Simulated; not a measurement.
**C2H5Cl3Si (SMILES CC[Si](Cl)(Cl)Cl): density, localisation and related maps**

Input

```
crystal:
  periodic: [false, false, false]
  atoms:
    - {symbol: C, position_ang: [0.057813, -1.098211, 0.984135]}
    - {symbol: C, position_ang: [0.591870, -0.375783, -0.248915]}
    - {symbol: Cl, position_ang: [-2.322712, 0.680278, -1.112614]}
    - {symbol: Cl, position_ang: [0.450519, 2.026484, -2.381993]}
    - {symbol: Cl, position_ang: [-0.332671, 2.514733, 0.821558]}
    - {symbol: Si, position_ang: [-0.361090, 1.147801, -0.713537]}
    - {symbol: H, position_ang: [0.660472, -1.990253, 1.210710]}
    - {symbol: H, position_ang: [-0.982606, -1.424933, 0.836084]}
    - {symbol: H, position_ang: [0.078828, -0.445302, 1.869807]}
    - {symbol: H, position_ang: [0.584757, -1.032621, -1.136053]}
    - {symbol: H, position_ang: [1.640018, -0.059192, -0.108681]}
basis:
  gaussian:
    orbitals: def2-SVPD
hamiltonian:
  xc: {name: PBE0}
output: {forces: true, orbitals: {seedname: orbitals}}
```

Command:

```sh
dft run input.yaml --threads 2 --pin off --max-ram 5220MiB --events-out events.jsonl --progress --plain --runs-dir runs
```

Geometry: PBE0-D4/def2-SVP.

These are results of an electronic-structure code, isolated molecule in a Gaussian basis; Kohn-Sham density functional theory, functional PBE0, not measurements.

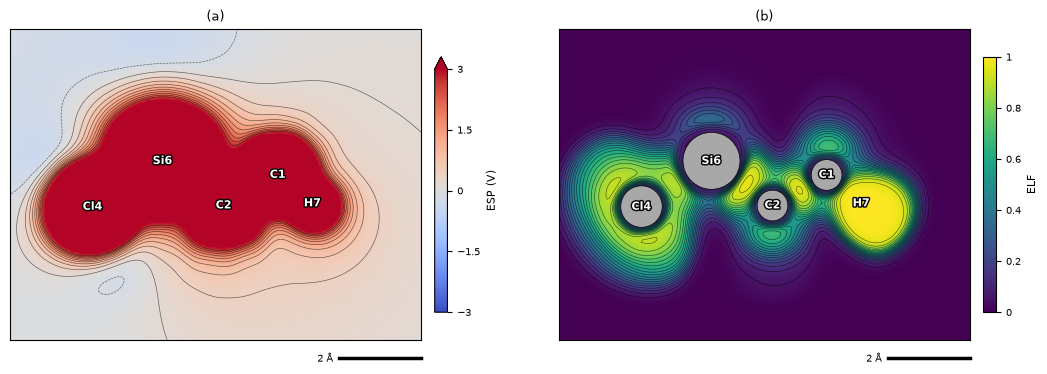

Figure 1. (a) molecular electrostatic potential; (b) ELF on the plane of atoms C1, C2 and Si6. Grey discs cover the atomic cores in the ELF map.

> Describe what can be read from this map.

- The plane passes through C, Cl, Si and H nuclei.
- C–C (1.53 Å): the ELF peaks at about 0.95 between the atoms; a shared electron pair.
- C–Si (1.86 Å): the ELF peaks at about 0.95 between the atoms; a covalent bond.
- Si–Cl (2.05 Å): the ELF peaks at about 0.90 between the atoms, as expected for a polar covalent bond.
- C–H (1.10 Å): the ELF climbs to about 1 towards the hydrogen, as it does in any bond to H (a covalent bond by its length).
- The ELF also peaks beside Cl4, away from the bonds: lone-pair regions.
- In this plane, outside the dense part of the molecule, the potential is most negative (−0.4 V) near Cl4.

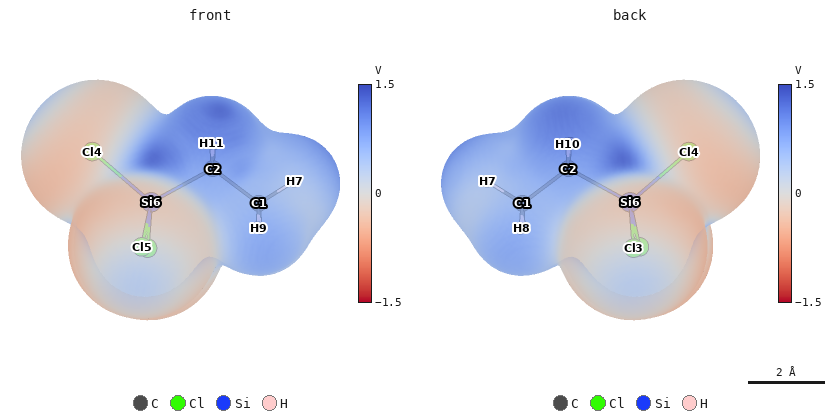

Figure 2. The electrostatic potential painted on the density surface at 0.002 e/bohr³, seen from the front and from behind; the colour scale runs from red (negative) to blue (positive).

> Describe the electrostatic potential map.

The most negative region (about −0.4 V, or −9 kcal/mol for a unit charge) lies over Cl3, Cl4 and Cl5, the most positive (about +1.2 V, or +28 kcal/mol for a unit charge) over Si6 and H11. Cl3 shows a σ-hole: about +0.3 V, or +7 kcal/mol for a unit charge at the tip opposite its bond, against about −0.2 V on its flanks. Cl4 shows a σ-hole: about +0.3 V, or +7 kcal/mol for a unit charge at the tip opposite its bond, against about −0.3 V on its flanks. Cl5 shows a σ-hole: about +0.3 V, or +7 kcal/mol for a unit charge at the tip opposite its bond, against about −0.2 V on its flanks.

> What dipole moment does the calculation give?

Its dipole moment is 2.30 D.

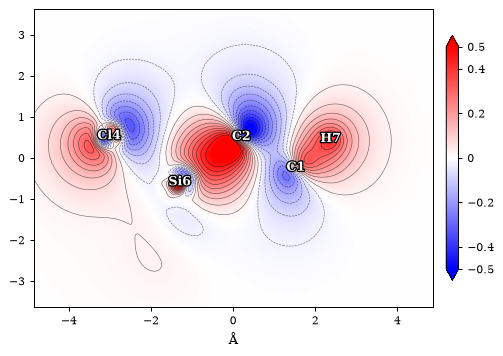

Figure 3. One frontier orbital on the plane of atoms C2, Si6 and Cl4 (values in Å⁻³ᐟ²; the overall sign is arbitrary).

> Which orbital is it: HOMO or LUMO?

The HOMO, at −9.08 eV. Its weight (Hirshfeld) is mainly on C2 (about 25 %), Cl4 (about 15 %), Si6 (about 15 %), Cl3 (about 10 %), Cl5 (about 10 %) and C1 (about 10 %).

Time and hardware: the run behind this (11 atoms in its input) took 8.4 s (wall time) on 2 threads of Arm Neoverse V2. The host was shared, so the time is rough. The program was a development build.
